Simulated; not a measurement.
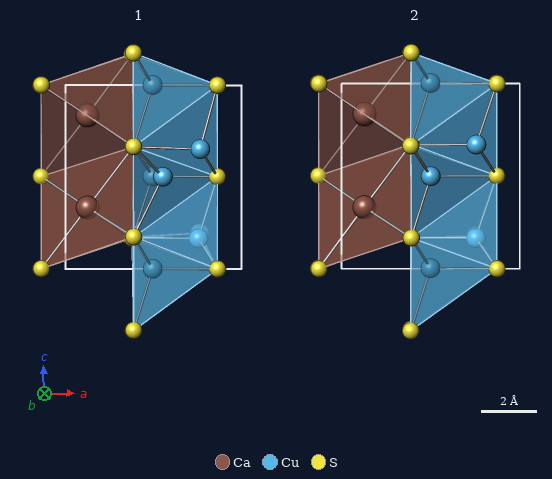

Two geometries of a crystal of Ca4Cu8S7 (a generated structure, set up in P1) (coarse preliminary run), drawn at one scale. One is the start of a relaxation, the other its converged end. A polyhedral model of the cell of the calculation, reduced to other axes (origin shifted), seen along the b axis. Lengths and directions refer to the drawn axes.

All numbers below come from an electronic-structure code, DFT PBE, scalar-relativistic, plane waves, PAW. Settings: plane-wave cutoff 420 eV; k-point mesh 2 × 2 × 2; occupations gaussian; smearing width 0.1 eV; mesh shifted by (0.5, 0.5, 0.5); no spin polarisation; cell and atoms relaxed; force threshold 0.04 eV/Å; at most 50 steps.

> Which of the two is the end point?

Structure 1 is the relaxed one. Case: 1 of 8 S atoms taken out at random. After 3 accepted moves (4 points after the start) the energy has fallen by 20.2 meV per atom. The largest force component goes from 0.7 to 0.012 eV/Å. The pressure goes from −1.50 to 0.01 GPa. At 1 point the geometry stayed and the basis and grid were re-selected for the new cell (energy shift of 0.2 meV per atom at most each time). A Cu atom moves most relative to the cell: 0.34 Å along +a. By element the largest moves are Cu 0.34 Å, S 0.09 Å, Ca 0.05 Å. The drawn cell changes as follows: a 6.534 → 6.463 Å (−1.1 %), b 7.843 → 7.760 Å (−1.1 %), c 7.843 → 7.784 Å (−0.8 %), α 120.0° → 120.1°, γ 90.0° → 90.2°; the volume changes by −3.0 %. Near-neighbour distances that change, for instance: Cu–Cu 2.831 → 2.465 Å, Cu–Cu 2.812 → 2.475 Å, Cu–Cu 2.765 → 2.470 Å, Cu–S 2.355 → 2.444 Å. Among the angles between lasting bonds that change: S–Cu–S 112.3° → 101.8°, S–Cu–S 111.1° → 102.6°, S–Cu–S 110.3° → 102.0°. The space group stays P1 (No. 1). Cost: 19 s on 4 threads of AMD EPYC 9R45 96-Core Processor (Zen 5) (shared host), peak memory 1.3 GiB.
